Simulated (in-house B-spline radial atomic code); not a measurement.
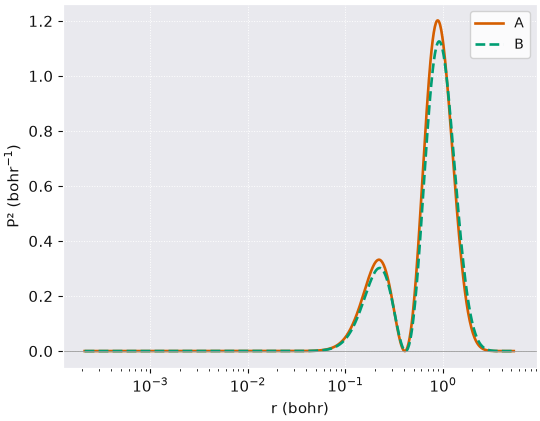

Two charge states of plutonium were computed: Pu⁷⁺ in [Kr] 4d9 4f14 5s2 5p6 5d10 5f3 6s2 6p5 (4d3/2: 4, 4d5/2: 5, 5f5/2: 1.2857, 5f7/2: 1.7143, 6p1/2: 1.6667, 6p3/2: 3.3333); Pu⁸⁺ in [Ar] 3d9 4s2 4p6 4d10 4f14 5s1 5p6 5d10 5f3 6s2 6p5 (3d3/2: 3, 3d5/2: 6, 5f5/2: 1.2857, 5f7/2: 1.7143, 6p1/2: 1.6667, 6p3/2: 3.3333). Theory: Dirac-Hartree-Fock, average of configuration, Fermi nucleus, basis-set limit (computed with an in-house B-spline radial code).

The plot shows P² of the 5f7/2 orbital in both runs (large components where relativistic).

> Which curve belongs to which run?

A is Pu⁸⁺ in [Ar] 3d9 4s2 4p6 4d10 4f14 5s1 5p6 5d10 5f3 6s2 6p5 (3d3/2: 3, 3d5/2: 6, 5f5/2: 1.2857, 5f7/2: 1.7143, 6p1/2: 1.6667, 6p3/2: 3.3333) (⟨r⟩ = 1.03 bohr, eigenvalue −125.2 eV); B is Pu⁷⁺ in [Kr] 4d9 4f14 5s2 5p6 5d10 5f3 6s2 6p5 (4d3/2: 4, 4d5/2: 5, 5f5/2: 1.2857, 5f7/2: 1.7143, 6p1/2: 1.6667, 6p3/2: 3.3333) (⟨r⟩ = 1.08 bohr, eigenvalue −102.5 eV). Fewer electrons screen less, so the orbital shrinks.

Time and hardware: two timed runs behind this took 1.4 s of wall time each, on one thread (processor not recorded).
